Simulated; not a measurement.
**Geometry relaxation of AlSiH$_{4}$O$_{2}$F**

System: AlSiH$_{4}$O$_{2}$F, SMILES O[SiH](F)[O][AlH2].
Method: RKS BHLYP-D4/STO-3G.

It belongs to a series of runs on one base structure; here: start relaxed.

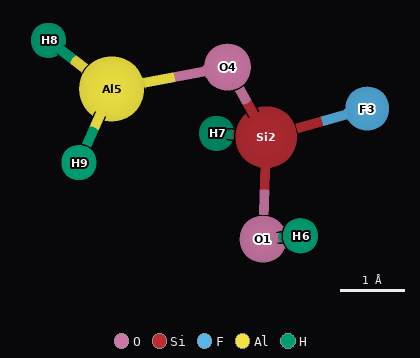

*The input geometry (ball-and-stick view, seen at a tilt; atoms are numbered from 1 in the order of the input). Sticks mark near contacts.*

Bond lengths as drawn: Al–H 1.60 to 1.62 Å, Al–O 1.87 Å, F–Si 1.68 Å, H–O 1.07 Å, H–Si 1.50 Å and O–Si 1.67 to 1.70 Å.

**Input**
```yaml
crystal:
  periodic: [false, false, false]
  atoms:
    - { symbol: O, position_ang: [-0.1489, 0.892, 1.6095] }
    - { symbol: Si, position_ang: [0.651, 0.8611, 0.1069] }
    - { symbol: F, position_ang: [1.1456, 2.4147, -0.3174] }
    - { symbol: O, position_ang: [-0.3066, 0.2856, -1.1375] }
    - { symbol: Al, position_ang: [-0.654, -1.5141, -0.7888] }
    - { symbol: H, position_ang: [-0.9798, 1.5305, 1.4094] }
    - { symbol: H, position_ang: [1.8662, 0.0038, 0.2607] }
    - { symbol: H, position_ang: [0.3787, -2.5872, -1.3717] }
    - { symbol: H, position_ang: [-1.8637, -1.9328, 0.2118] }
basis:
  gaussian: { orbitals: STO-3G }
hamiltonian:
  xc: bhlyp
  dispersion: d4
relax:
  f_tol: 0.02
  max_steps: 40
scf:
  lower_state_search: "off"
```

Machine: 1 CPU thread, shared host.

Launched with:
```bash
dft run input.yaml --threads 1 --pin off --max-ram 2048MiB --backend cpu --events-out ev --progress --plain --runs-dir out
```

**Log**
```
Error: YAML parse error: error: line 16 column 7: hamiltonian.xc: unknown variant `bhlyp`, expected one of `lda`, `lda-pw`, `pw92`, `pbe`, `pbesol`, `rpbe`, `revpbe`, `blyp`, `pbe0`, `revpbe0`, `b3lyp`, `b3lyp5`, `hse06`, `wpbeh`, `hiss`, `lc_wpbe`, `cam_b3lyp`, `hf`, `r2scan`, `r2scanh`, `r2scan0`, `r2scan50`
  --> <input>:16:7
   |
14 |   gaussian: { orbitals: STO-3G }
15 | hamiltonian:
16 |   xc: bhlyp
   |       ^ hamiltonian.xc: unknown variant `bhlyp`, expected one of `lda`, `lda-pw`, `pw92`, `pbe`, `pbesol`, `rpbe`, `revpbe`, `blyp`, `pbe0`, `revpbe0`, `b3lyp`, `b3lyp5`, `hse06`, `wpbeh`, `hiss`, `lc_wpbe`, `cam_b3lyp`, `hf`, `r2scan`, `r2scanh`, `r2scan0`, `r2scan50`
17 |   dispersion: d4
18 | relax:
   |
```

**What the run reported**

```csv
quantity,value
outcome,refused by the program
```

The program refused the input: “YAML parse error: error: line 16 column 7: hamiltonian.xc: unknown variant `bhlyp`, expected one of `lda`, `lda-pw`, `pw92`, `pbe`, `pbesol`, `rpbe`, `revpbe`, `blyp`, `pbe0`, `revpbe0`, `b3lyp`, `b3lyp5`, `hse06`, `wpbeh`, `hiss`, `lc_wpbe`, `cam_b3lyp`, `hf`, `r2scan`, `r2scanh`, `r2scan0`, `r2scan50` --> …”

The BHLYP-D4/STO-3G relaxation behind this (9 atoms in its input) lasted 0.01 s of wall time on one thread (processor not recorded). The program was a development build.
